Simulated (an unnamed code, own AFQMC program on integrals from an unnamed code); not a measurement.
# SiGeH (quartet): AFQMC on the coupled-cluster ladder at angle Si1–Ge2–H3 = 106.5°, cc-pVDZ, part 2 of 2

unnamed code, Gaussian basis, and an in-house AFQMC program on its integrals; all values are calculated; cc-pVDZ, frozen cores. Earlier steps stand in the parts before.

## (10) Phaseless AFQMC, CISD trial on UHF

It reads the integrals that the CCSD(T) run on this determinant wrote.

Run with:

```console
> afqmc ham --method phaseless --trial cisd --walkers 60 --populations 1 --least-time 40 --time-step 0.005 --steps-per-block 50 --equilibration-blocks 28 --max-blocks 300 --target-error 0.00036 --factor-cut 1e-05 --start spin_pure --seed 581 --release-times 0.24,0.51,0.99,1.62,2.4 --release-step 0.03 --release-every 4 --taylor-order 6
```

Standard output:

```text
orbitals 31  electrons 6 3  factors 236 of 556
reference energy -2364.75211985 Eh
CCSD correlation -0.16485579 Eh in 15 cycles, weight of the determinant in the CISD state 0.8543
energy of the start -2364.916364 Eh
 block  time / (1/Eh)  mean weight  energy / Eh
     1     0.250  1.0011  -2364.914540
     2     0.500  1.0000  -2364.914785
     3     0.750  1.0006  -2364.916160
     4     1.000  0.9998  -2364.919452
     5     1.250  1.0000  -2364.920923
     6     1.500  0.9996  -2364.920348
     7     1.750  0.9996  -2364.919474
     8     2.000  0.9992  -2364.920460
     9     2.250  0.9993  -2364.920310
    10     2.500  1.0013  -2364.922009
    17     4.250  0.9995  -2364.932921
    25     6.250  1.0010  -2364.924538
    33     8.250  1.0009  -2364.920608
    41    10.250  0.9987  -2364.920829
    49    12.250  1.0000  -2364.924890
    57    14.250  0.9998  -2364.921822
    65    16.250  0.9996  -2364.928073
    73    18.250  1.0007  -2364.924326
    81    20.250  1.0006  -2364.924336
    89    22.250  0.9994  -2364.919454
    97    24.250  1.0016  -2364.922588
   105    26.250  0.9995  -2364.924057
   113    28.250  0.9848  -2364.928759
   121    30.250  0.9992  -2364.924373
   129    32.250  1.0005  -2364.927833
   137    34.250  1.0008  -2364.923259
   145    36.250  0.9993  -2364.924248
   153    38.250  0.9951  -2364.924890
   161    40.250  1.0002  -2364.922080
   169    42.250  1.0017  -2364.922334
   177    44.250  0.9980  -2364.930089
   185    46.250  1.0002  -2364.923966
   193    48.250  0.9944  -2364.929219
   201    50.250  0.9995  -2364.922815
   209    52.250  0.9989  -2364.924327
   217    54.250  0.9997  -2364.923133
   225    56.250  0.9984  -2364.926688
   233    58.250  0.9993  -2364.923588
   241    60.250  1.0001  -2364.926177
   249    62.250  0.9996  -2364.922469
   257    64.250  0.9998  -2364.921212
   265    66.250  1.0018  -2364.922655
   273    68.250  0.9993  -2364.923424
   281    70.250  0.9991  -2364.925115
   289    72.250  1.0006  -2364.925618
   297    74.250  0.9983  -2364.923261
   305    76.250  1.0015  -2364.938464
   313    78.250  1.0005  -2364.918007
   321    80.250  1.0000  -2364.924603
blocks merged  error / Eh  count
     1  0.000199  300
     2  0.000257  150
     4  0.000316  75
     8  0.000400  37
    16  0.000441  18
    32  0.000519  9
released: time / (1/Eh)  energy / Eh  error  mean overlap
  0.24  -2364.924536  0.000486  0.9987
  0.51  -2364.925083  0.000481  0.9923
  0.99  -2364.925623  0.000355  0.9805
  1.62  -2364.925334  0.000305  0.9833
  2.40  -2364.925892  0.000476  0.9615
energy -2364.924467 +/- 0.000441 Eh
```

Energy -64352.8731 ± 0.0120 eV. Caveats: constraint bias not in the error.

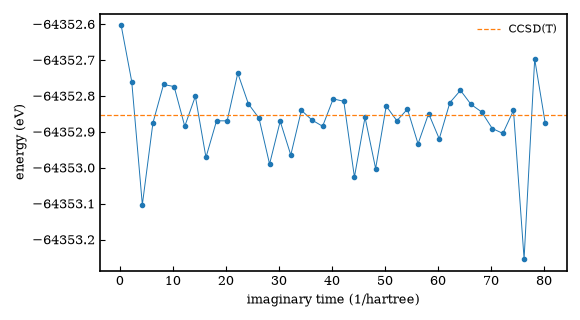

Block energies along the walk.

## (11) Phaseless AFQMC, single-determinant trial on UHF

It reads the integrals that the CCSD(T) run on this determinant wrote.

Run with:

```console
> afqmc ham --method phaseless --trial hf --walkers 120 --populations 1 --least-time 40 --time-step 0.005 --steps-per-block 20 --equilibration-blocks 112 --max-blocks 600 --target-error 0.00108 --factor-cut 1e-05 --start spin_pure --seed 2739 --taylor-order 6
```

Standard output:

```text
orbitals 31  electrons 6 3  factors 236 of 556
reference energy -2364.75211985 Eh
CCSD correlation -0.16485579 Eh in 15 cycles, weight of the determinant in the CISD state 0.8543
energy of the start -2364.752392 Eh
 block  time / (1/Eh)  mean weight  energy / Eh
     1     0.100  1.0021  -2364.773447
     2     0.200  1.0009  -2364.790534
     3     0.300  1.0009  -2364.807562
     4     0.400  0.9995  -2364.821590
     5     0.500  0.9984  -2364.828357
     6     0.600  1.0015  -2364.844829
     7     0.700  1.0012  -2364.852580
     8     0.800  1.0004  -2364.862376
     9     0.900  1.0004  -2364.864224
    10     1.000  1.0016  -2364.868725
    18     1.800  1.0013  -2364.895808
    35     3.500  1.0005  -2364.923007
    52     5.200  1.0010  -2364.929731
    69     6.900  0.9998  -2364.936179
    86     8.600  1.0021  -2364.929456
   103    10.300  1.0005  -2364.943695
   120    12.000  1.0008  -2364.917959
   137    13.700  0.9999  -2364.928682
   154    15.400  0.9996  -2364.928353
   171    17.100  0.9991  -2364.936196
   188    18.800  0.9994  -2364.929639
   205    20.500  1.0025  -2364.929298
   222    22.200  1.0008  -2364.926325
   239    23.900  0.9998  -2364.917481
   256    25.600  0.9994  -2364.917175
   273    27.300  0.9999  -2364.918080
   290    29.000  0.9989  -2364.921777
   307    30.700  1.0015  -2364.928741
   324    32.400  1.0005  -2364.916467
   341    34.100  0.9987  -2364.914036
   358    35.800  1.0009  -2364.917413
   375    37.500  1.0013  -2364.946464
   392    39.200  0.9994  -2364.913820
   409    40.900  1.0001  -2364.924364
   426    42.600  1.0004  -2364.922827
   443    44.300  0.9994  -2364.906862
   460    46.000  1.0008  -2364.917604
   477    47.700  0.9996  -2364.910927
   494    49.400  1.0007  -2364.937172
   511    51.100  0.9989  -2364.934581
   528    52.800  0.9994  -2364.932353
   545    54.500  0.9988  -2364.911703
   562    56.200  0.9996  -2364.913023
   579    57.900  1.0000  -2364.892736
   596    59.600  0.9997  -2364.920209
   613    61.300  0.9999  -2364.934749
   630    63.000  0.9995  -2364.911792
   647    64.700  1.0007  -2364.911226
   664    66.400  0.9990  -2364.925447
   681    68.100  1.0000  -2364.941335
   698    69.800  1.0000  -2364.932222
blocks merged  error / Eh  count
     1  0.000474  600
     2  0.000641  300
     4  0.000865  150
     8  0.001064  75
    16  0.001286  37
    32  0.001428  18
    64  0.001255  9
energy -2364.922495 +/- 0.001428 Eh
```

Energy -64352.8195 ± 0.0389 eV. Caveats: constraint bias not in the error.

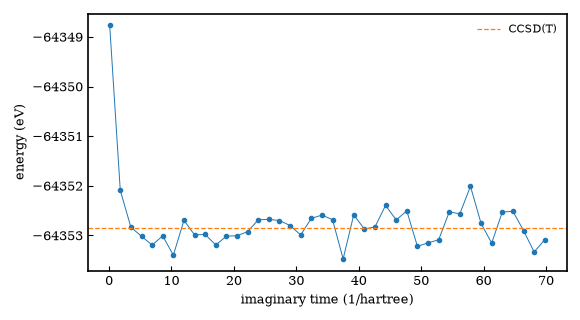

Block energies along the walk.

## (12) Free-projection AFQMC, CISD trial on UHF

It reads the integrals that the CCSD(T) run on this determinant wrote.

Run with:

```console
> afqmc ham --method free --trial cisd --walkers 60 --time-step 0.03 --max-blocks 80 --target-error 0.00036 --factor-cut 1e-05 --seed 7790 --times 0,0.3,0.6,1.2,1.8,2.4,3.6,4.8,6 --taylor-order 8
```

Standard output:

```text
orbitals 31  electrons 6 3  factors 236 of 556
reference energy -2364.75211985 Eh
CCSD correlation -0.16485579 Eh in 15 cycles, weight of the determinant in the CISD state 0.8543
repeat  energy at the last time / Eh  error
    10  -2364.924451  0.001496
    20  -2364.925219  0.001023
    30  -2364.925297  0.000921
    40  -2364.924967  0.000773
    50  -2364.925314  0.000694
    60  -2364.925091  0.000671
    70  -2364.925215  0.000614
    80  -2364.925370  0.000560
time / (1/Eh)  energy / Eh  error  mean overlap
  0.00  -2364.916938  0.000096  1.1705
  0.30  -2364.920184  0.000156  1.1719
  0.60  -2364.922061  0.000177  1.1752
  1.20  -2364.924133  0.000203  1.1787
  1.80  -2364.924680  0.000230  1.1888
  2.40  -2364.925053  0.000281  1.2058
  3.60  -2364.925470  0.000305  1.2222
  4.80  -2364.926089  0.000412  1.2029
  6.00  -2364.925370  0.000560  1.2594
energy -2364.925370 +/- 0.000560 Eh
```

Energy -64352.8977 ± 0.0152 eV. Caveats: remainder of the start not in the error; error above the target.

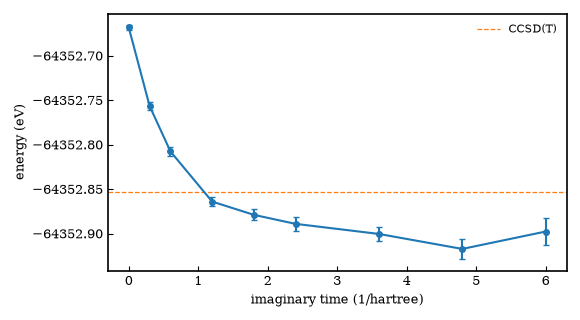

Energy against projection time, with error bars.

## (13) Phaseless AFQMC, CISD trial on UHF (settings varied)

It reads the integrals that the CCSD(T) run on this determinant wrote.

Run with:

```console
> afqmc ham --method phaseless --trial cisd --walkers 160 --populations 1 --least-time 40 --time-step 0.005 --steps-per-block 50 --equilibration-blocks 24 --max-blocks 160 --target-error 0.00072 --factor-cut 1e-05 --start spin_pure --seed 7596 --release-times 0.3,0.6,0.9,1.2 --release-step 0.02 --release-every 4 --taylor-order 4
```

Standard output:

```text
orbitals 31  electrons 6 3  factors 236 of 556
reference energy -2364.75211985 Eh
CCSD correlation -0.16485579 Eh in 15 cycles, weight of the determinant in the CISD state 0.8543
energy of the start -2364.916364 Eh
 block  time / (1/Eh)  mean weight  energy / Eh
     1     0.250  0.9998  -2364.914597
     2     0.500  1.0000  -2364.915301
     3     0.750  0.9987  -2364.916669
     4     1.000  1.0007  -2364.918412
     5     1.250  1.0004  -2364.919613
     6     1.500  0.9997  -2364.918767
     7     1.750  1.0004  -2364.920015
     8     2.000  1.0004  -2364.920385
     9     2.250  0.9997  -2364.921036
    10     2.500  1.0002  -2364.921843
    13     3.250  0.9997  -2364.923461
    17     4.250  0.9986  -2364.923748
    21     5.250  1.0002  -2364.926618
    25     6.250  0.9991  -2364.925068
    29     7.250  1.0002  -2364.925702
    33     8.250  0.9990  -2364.923992
    37     9.250  1.0003  -2364.928385
    41    10.250  0.9983  -2364.926751
    45    11.250  1.0009  -2364.922142
    49    12.250  1.0013  -2364.927849
    53    13.250  0.9997  -2364.925258
    57    14.250  0.9999  -2364.924164
    61    15.250  0.9998  -2364.923598
    65    16.250  1.0001  -2364.924854
    69    17.250  0.9997  -2364.922977
    73    18.250  1.0001  -2364.922095
    77    19.250  0.9999  -2364.925953
    81    20.250  0.9992  -2364.923009
    85    21.250  1.0001  -2364.925708
    89    22.250  1.0000  -2364.927030
    93    23.250  1.0002  -2364.926882
    97    24.250  1.0007  -2364.923860
   101    25.250  0.9997  -2364.924431
   105    26.250  0.9981  -2364.924370
   109    27.250  0.9999  -2364.922501
   113    28.250  0.9994  -2364.924536
   117    29.250  1.0002  -2364.930198
   121    30.250  1.0003  -2364.924544
   125    31.250  1.0009  -2364.923747
   129    32.250  1.0002  -2364.924670
   133    33.250  1.0007  -2364.924004
   137    34.250  1.0001  -2364.927363
   141    35.250  1.0001  -2364.927327
   145    36.250  1.0000  -2364.925990
   149    37.250  0.9981  -2364.923675
   153    38.250  1.0005  -2364.923992
   157    39.250  0.9994  -2364.923306
   161    40.250  0.9991  -2364.923250
   165    41.250  1.0007  -2364.928841
   169    42.250  0.9992  -2364.926800
   173    43.250  0.9990  -2364.925941
   177    44.250  0.9996  -2364.929388
   181    45.250  0.9996  -2364.925791
blocks merged  error / Eh  count
     1  0.000143  160
     2  0.000184  80
     4  0.000215  40
     8  0.000226  20
    16  0.000227  10
released: time / (1/Eh)  energy / Eh  error  mean overlap
  0.30  -2364.925031  0.000267  1.0039
  0.60  -2364.925446  0.000255  0.9997
  0.90  -2364.925463  0.000278  0.9981
  1.20  -2364.925559  0.000286  0.9970
energy -2364.925023 +/- 0.000226 Eh
```

Energy -64352.8882 ± 0.0062 eV. Caveats: constraint bias not in the error.

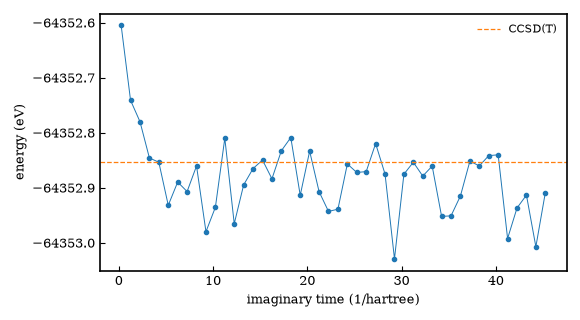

Block energies along the walk.

## (14) Phaseless AFQMC, CISD trial on UHF (settings varied)

It reads the integrals that the CCSD(T) run on this determinant wrote.

Run with:

```console
> afqmc ham --method phaseless --trial cisd --walkers 10 --populations 1 --least-time 40 --time-step 0.0025 --steps-per-block 25 --equilibration-blocks 160 --max-blocks 320 --target-error 0.00072 --factor-cut 1e-05 --start determinant --seed 1425 --release-times 0.5,1,2 --release-step 0.1 --release-every 16 --taylor-order 4
```

Standard output:

```text
orbitals 31  electrons 6 3  factors 236 of 556
reference energy -2364.75211985 Eh
CCSD correlation -0.16485579 Eh in 15 cycles, weight of the determinant in the CISD state 0.8543
energy of the start -2364.916976 Eh
 block  time / (1/Eh)  mean weight  energy / Eh
     1     0.062  1.0005  -2364.915969
     2     0.125  1.0008  -2364.915505
     3     0.188  0.9994  -2364.915129
     4     0.250  1.0004  -2364.914995
     5     0.312  1.0015  -2364.915095
     6     0.375  0.9982  -2364.914755
     7     0.438  1.0005  -2364.914634
     8     0.500  0.9997  -2364.914610
     9     0.562  1.0005  -2364.914337
    10     0.625  1.0006  -2364.914617
    13     0.812  0.9986  -2364.915827
    25     1.562  0.9996  -2364.916237
    37     2.312  0.9997  -2364.918768
    49     3.062  0.9996  -2364.927338
    61     3.812  1.0005  -2364.925132
    73     4.562  0.9990  -2364.926941
    85     5.312  0.9995  -2364.927260
    97     6.062  0.9982  -2364.918535
   109     6.813  0.9997  -2364.918676
   121     7.562  1.0003  -2364.924332
   133     8.312  0.9978  -2364.935188
   145     9.062  1.0015  -2364.931083
   157     9.812  1.0002  -2364.922269
   169    10.562  1.0001  -2364.925615
   181    11.312  1.0024  -2364.929316
   193    12.062  0.9997  -2364.920694
   205    12.812  0.9981  -2364.919063
   217    13.562  1.0006  -2364.918170
   229    14.312  1.0000  -2364.921756
   241    15.062  1.0001  -2364.926582
   253    15.813  0.9984  -2364.922789
   265    16.562  0.9980  -2364.928634
   277    17.312  1.0007  -2364.922051
   289    18.062  1.0011  -2364.919432
   301    18.812  0.9985  -2364.920030
   313    19.562  0.9995  -2364.920160
   325    20.312  0.9994  -2364.921107
   337    21.062  0.9997  -2364.918450
   349    21.812  0.9998  -2364.916326
   361    22.562  1.0021  -2364.922328
   373    23.312  1.0001  -2364.920530
   385    24.062  1.0002  -2364.924864
   397    24.812  0.9999  -2364.930190
   409    25.562  1.0006  -2364.926697
   421    26.312  1.0020  -2364.916943
   433    27.062  0.9995  -2364.915663
   445    27.812  0.9996  -2364.923043
   457    28.562  1.0007  -2364.925992
   469    29.313  0.9996  -2364.916968
blocks merged  error / Eh  count
     1  0.000214  320
     2  0.000289  160
     4  0.000388  80
     8  0.000511  40
    16  0.000585  20
    32  0.000696  10
released: time / (1/Eh)  energy / Eh  error  mean overlap
  0.50  -2364.924941  0.000950  0.9464
  1.00  -2364.924898  0.001034  0.9286
  2.00  -2364.924134  0.001208  0.9306
energy -2364.921910 +/- 0.000585 Eh
```

Energy -64352.8035 ± 0.0159 eV. The run doesn't count as converged. Caveats: constraint bias not in the error; error not settled.

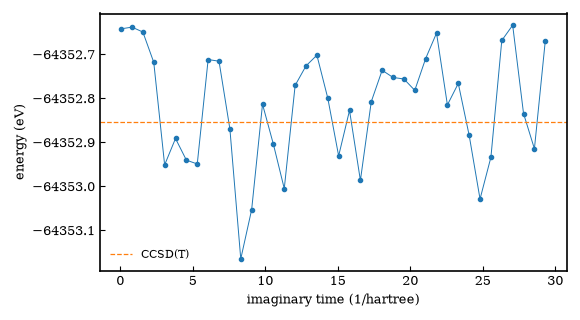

Block energies along the walk.

## (15) All levels side by side

On the UHF determinant, counted from CCSDT(Q) (a yardstick, not exact):

```csv
level,energy (eV),from CCSDT(Q) (meV),statistical error (meV)
HF,-64348.1833,+4730.0,
MP2,-64351.7106,+1202.7,
CCSD,-64352.6693,+244.0,
CCSD(T),-64352.8530,+60.2,
CCSDT(Q),-64352.9133,0.0,
"Phaseless AFQMC, CISD trial, step 0.005, 60 walkers",-64352.8731,+40.2,12.0
"Phaseless AFQMC, single-determinant trial, step 0.005, 120 walkers",-64352.8195,+93.8,38.9
"Free-projection AFQMC, CISD trial, step 0.03, 60 walkers",-64352.8977,+15.6,15.2
"Phaseless AFQMC, CISD trial, step 0.005, 160 walkers",-64352.8882,+25.0,6.2
```

The functionals' totals stand on their own zeros and serve differences with other points: PBE -64395.232 eV; r2SCAN -64406.673 eV; PBE0 -64397.328 eV; B3LYP -64409.526 eV; wB97M-V -64403.897 eV; B2PLYP -64392.883 eV.

## (16) Summary of results

The summary covers parts 1 to 2.

| quantity | value |
| --- | --- |
| CCSD(T) on UHF from CCSDT(Q) | +60.2 meV |
| Phaseless AFQMC, CISD trial on UHF from CCSDT(Q) | +40.2 ± 12.0 meV |
| Phaseless AFQMC, single-determinant trial on UHF from CCSDT(Q) | +93.8 ± 38.9 meV |
| Free-projection AFQMC, CISD trial on UHF from CCSDT(Q) | +15.6 ± 15.2 meV |

In words: On UHF the phaseless walk with the CISD trial lies +40.2 meV from CCSDT(Q), 3 times its error bar. Free projection has no constraint; at the last time it gives +15.6 ± 15.2 meV, and from a start that isn't spin pure other spins can mix in. Error bars are statistical and leave out the constraint, the time step and what remains of the start.
